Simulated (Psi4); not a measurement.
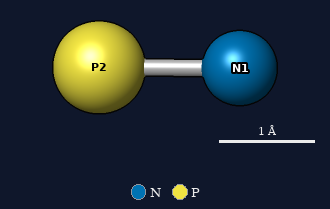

*The structure as given in the input (ball-and-stick view, seen on its broad side; atoms are numbered from 1 in the order of the input).*

Run report: PN (charge +1), single-point calculation

The run: single-point calculation of PN (phosphorous nitride), charge +1, multiplicity 2. Method and program: HF/3-21G, UHF (Psi4 1.11).

The run did not end well. The geometry is that of the parent species in another charge or spin state.

The program's output
```
=> Loading Basis Set <=

    Name: 3-21G
    Role: ORBITAL
    Keyword: BASIS

         ---------------------------------------------------------
                                   SCF
                              UHF Reference
                        1 Threads,   1525 MiB Core
         ---------------------------------------------------------

  ==> Geometry <==

    Molecular point group: c1
    Full point group: C_inf_v

    Geometry (in Angstrom), charge = 1, multiplicity = 2:

       Center              X                  Y                   Z               Mass
    ------------   -----------------  -----------------  -----------------  -----------------
         N            0.000000000000     0.000000000000    -1.026700247492    14.003074004430
         P            0.000000000000     0.000000000000     0.464165752508    30.973761998420

  Running in c1 symmetry.

  Rotational constants: A = ************  B =      0.78649  C =      0.78649 [cm^-1]
  Rotational constants: A = ************  B =  23578.24836  C =  23578.24836 [MHz]
  Nuclear repulsion =   37.269350243650337

  Charge       = 1
  Multiplicity = 2
  Electrons    = 21
  Nalpha       = 11
  Nbeta        = 10

  ==> Algorithm <==

  SCF Algorithm Type is PK.
  DIIS enabled.
  MOM disabled.
  Fractional occupation disabled.
  Guess Type is SAD.
  Energy threshold   = 1.00e-09
  Density threshold  = 1.00e-06
  Integral threshold = 1.00e-12

  ==> Primary Basis <==

  Basis Set: 3-21G
    Blend: 3-21G
    Number of shells: 12
    Number of basis functions: 22
    Number of Cartesian functions: 22
    Spherical Harmonics?: true
    Max angular momentum: 1

  ==> Integral Setup <==

  Using in-core PK algorithm.
   Calculation information:
      Number of atoms:                   2
      Number of AO shells:              12
      Number of primitives:             24
      Number of atomic orbitals:        22
      Number of basis functions:        22

      Integral cutoff                 1.00e-12
      Number of threads:                 1

  Performing in-core PK
  Using 64262 doubles for integral storage.
  We computed 3000 shell quartets total.
  Whereas there are 3081 unique shell quartets.

  ==> DiskJK: Disk-Based J/K Matrices <==

    J tasked:                  Yes
    K tasked:                  Yes
    wK tasked:                  No
    Memory [MiB]:             1144
    Schwarz Cutoff:          1E-12

  Minimum eigenvalue in the overlap matrix is 6.6752213165E-02.
  Reciprocal condition number of the overlap matrix is 2.2254578592E-02.
    Using symmetric orthogonalization.

  ==> Pre-Iterations <==

  SCF Guess: Superposition of Atomic Densities via on-the-fly atomic UHF (no occupation information).

   -------------------------
    Irrep   Nso     Nmo
   -------------------------
     A         22      22
   -------------------------
    Total      22      22
   -------------------------

  ==> Iterations <==

                        Total Energy        Delta E     RMS |[F,P]|

   @UHF iter SAD:  -392.30337842766107   -3.92303e+02   0.00000e+00
   @UHF iter   1:  -392.56652296852224   -2.63145e-01   1.54171e-02 DIIS/ADIIS/SHIFT
   @UHF iter   2:  -392.63148348470406   -6.49605e-02   1.18253e-02 DIIS/ADIIS/SHIFT
   @UHF iter   3:  -392.66392528952173   -3.24418e-02   3.63711e-03 DIIS/ADIIS/SHIFT
   @UHF iter   4:  -392.67290848652510   -8.98320e-03   2.15757e-03 DIIS/ADIIS/SHIFT
   @UHF iter   5:  -392.67929652980820   -6.38804e-03   1.72660e-03 DIIS/ADIIS/SHIFT
   @UHF iter   6:  -392.68544194735944   -6.14542e-03   1.50854e-03 DIIS/ADIIS/SHIFT
   @UHF iter   7:  -392.69059892661102   -5.15698e-03   1.42806e-03 DIIS/ADIIS/SHIFT
   @UHF iter   8:  -392.69390317385432   -3.30425e-03   1.47847e-03 DIIS/ADIIS/SHIFT
   @UHF iter   9:  -392.68992268627983    3.98049e-03   1.47539e-03 DIIS/ADIIS/SHIFT
[... 131 lines of further cycles ...]
   @UHF iter 141:  -392.67607396201061   -2.49633e-04   3.18310e-04 DIIS/ADIIS/SHIFT
   @UHF iter 142:  -392.67580676312542    2.67199e-04   3.19750e-04 DIIS/ADIIS/SHIFT
   @UHF iter 143:  -392.67573280607530    7.39571e-05   3.10121e-04 DIIS/ADIIS/SHIFT
   @UHF iter 144:  -392.67565074858521    8.20575e-05   3.08437e-04 DIIS/ADIIS/SHIFT
   @UHF iter 145:  -392.67540260113611    2.48147e-04   3.31843e-04 DIIS/ADIIS/SHIFT
   @UHF iter 146:  -392.67538955484366    1.30463e-05   3.15995e-04 DIIS/ADIIS/SHIFT
   @UHF iter 147:  -392.67541533764103   -2.57828e-05   3.12722e-04 DIIS/ADIIS/SHIFT
   @UHF iter 148:  -392.67571942676170   -3.04089e-04   3.09569e-04 DIIS/ADIIS/SHIFT
   @UHF iter 149:  -392.67580974573696   -9.03190e-05   3.03173e-04 DIIS/ADIIS/SHIFT
   @UHF iter 150:  -392.67537895642192    4.30789e-04   3.63395e-04 DIIS/ADIIS/SHIFT

PsiException: Could not converge SCF iterations in 150 iterations.

  Failed to converge.
```

Standard output
```
psi4.driver.p4util.exceptions.SCFConvergenceError: Could not converge SCF iterations in 150 iterations.
```

This output came from the following input.

Input (run_ase.py)
```python
import numpy as np
from ase.calculators.psi4 import Psi4
from ase.io import read

atoms = read('np.xyz')
calc = Psi4(atoms=atoms, method='scf', basis='3-21G', memory='1600MB', num_threads=1, charge=1, multiplicity=2, label='psi4-calc', reference='uhf')
calc.psi4.set_options({'puream': True, 'e_convergence': 1e-09, 'd_convergence': 1e-06, 'scf_type': 'pk', 'maxiter': 150, 'level_shift': 0.3, 'level_shift_cutoff': 1e-09})
atoms.calc = calc

print(f'energy: {atoms.get_potential_energy():.6f} eV')
```

File np.xyz
```
2
NP
N      0.000000     0.000000     0.000000
P      0.000000     0.000000     1.490866
```

Run as:
```bash
python run_ase.py
```

What the run reported

```json
{"quantity": "outcome", "value": "not converged"}
{"quantity": "hardware", "value": "1 thread of Intel Xeon (Granite Rapids), 32 GiB of memory available, shared host"}
{"quantity": "wall time", "value": "2.1 s"}
{"quantity": "peak memory", "value": "0.19 GiB"}
```

Diagnosis

The run did not converge: “psi4.driver.p4util.exceptions.SCFConvergenceError: Could not converge SCF iterations in 150 iterations.” Its last values are not results. Further notes kept with the run: occupations held by overlap or a lasting level shift; may not be the lowest state.
